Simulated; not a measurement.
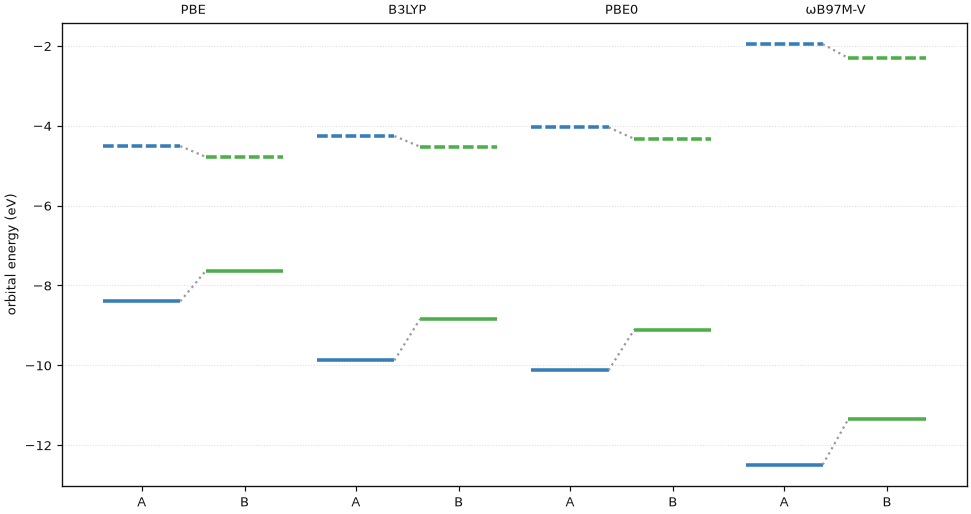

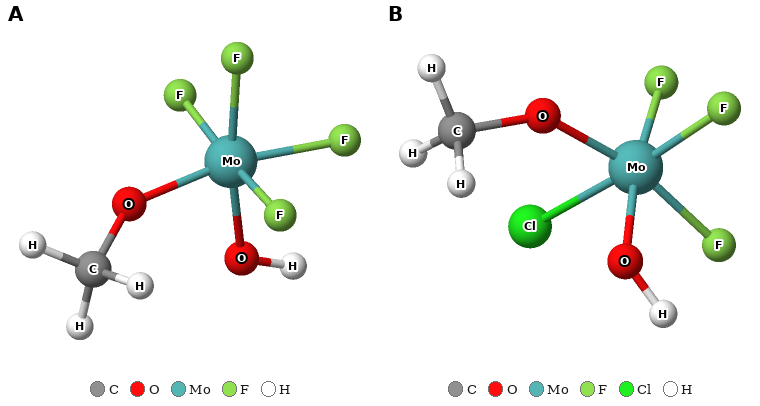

One change: A, CH₄F₄MoO₂ (SMILES C[O][Mo]([OH])([F])([F])([F])[F]), becomes B, CH₄ClF₃MoO₂ (SMILES C[O][Mo]([OH])([F])([F])([F])[Cl]). F on Mo is replaced by Cl. HOMO (solid) and LUMO (dashed) computed in def2-TZVPP at PBE0-D4/def2-TZVP geometries, both minima by their frequencies, gas phase.

> What does the change do to HOMO and LUMO?

PBE: the HOMO rises by 0.77 eV, the LUMO falls by 0.27 eV, and the separation goes from 3.89 to 2.85 eV. B3LYP: the HOMO rises by 1.04 eV, the LUMO falls by 0.27 eV, and the separation goes from 5.62 to 4.31 eV. PBE0: the HOMO rises by 1.02 eV, the LUMO falls by 0.29 eV, and the separation goes from 6.08 to 4.78 eV. ωB97M-V: the HOMO rises by 1.15 eV, the LUMO falls by 0.35 eV, and the separation goes from 10.54 to 9.04 eV.

> Do the functionals agree on the effect?

They agree on the direction for both levels; the HOMO shift lies between 0.77 and 1.15 eV and the LUMO shift between −0.35 and −0.27 eV, while the separations themselves differ by up to 6.6 eV between functionals.

Caveats: core potentials past krypton.
